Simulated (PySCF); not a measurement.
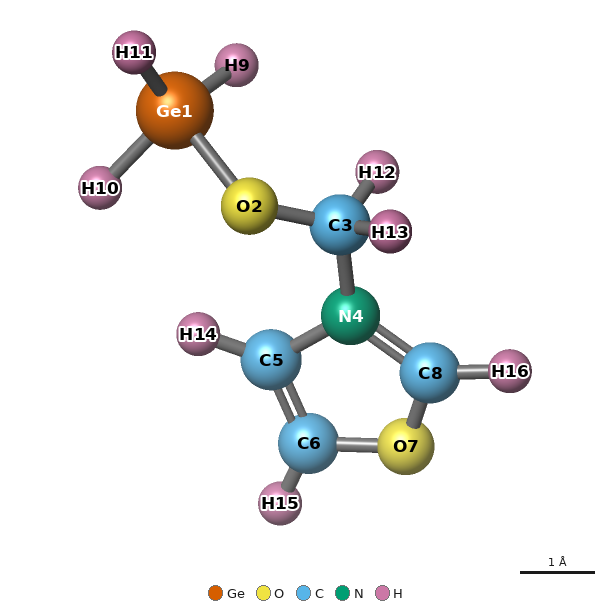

Numbered structure. Charge +1, singlet. Geometry: a frame of a GFN2-xTB molecular-dynamics simulation, not a minimum.

Which atoms are bonded, and how long are the bonds?

```json
{"bond": "Ge1–O2", "length (Å)": "1.830"}
{"bond": "Ge1–H9", "length (Å)": "1.565"}
{"bond": "Ge1–H10", "length (Å)": "1.531"}
{"bond": "Ge1–H11", "length (Å)": "1.502"}
{"bond": "O2–C3", "length (Å)": "1.328"}
{"bond": "C3–N4", "length (Å)": "1.500"}
{"bond": "C3–H12", "length (Å)": "1.166"}
{"bond": "C3–H13", "length (Å)": "1.055"}
{"bond": "N4–C5", "length (Å)": "1.385"}
{"bond": "N4–C8", "length (Å)": "1.345"}
{"bond": "C5–C6", "length (Å)": "1.338"}
{"bond": "C5–H14", "length (Å)": "1.070"}
{"bond": "C6–O7", "length (Å)": "1.356"}
{"bond": "C6–H15", "length (Å)": "1.084"}
{"bond": "O7–C8", "length (Å)": "1.262"}
{"bond": "C8–H16", "length (Å)": "1.125"}
```

The PBE0/pcSseg-1 NMR shielding run behind this (16 atoms in its input) took 82 s (wall time) on one thread (processor not recorded).
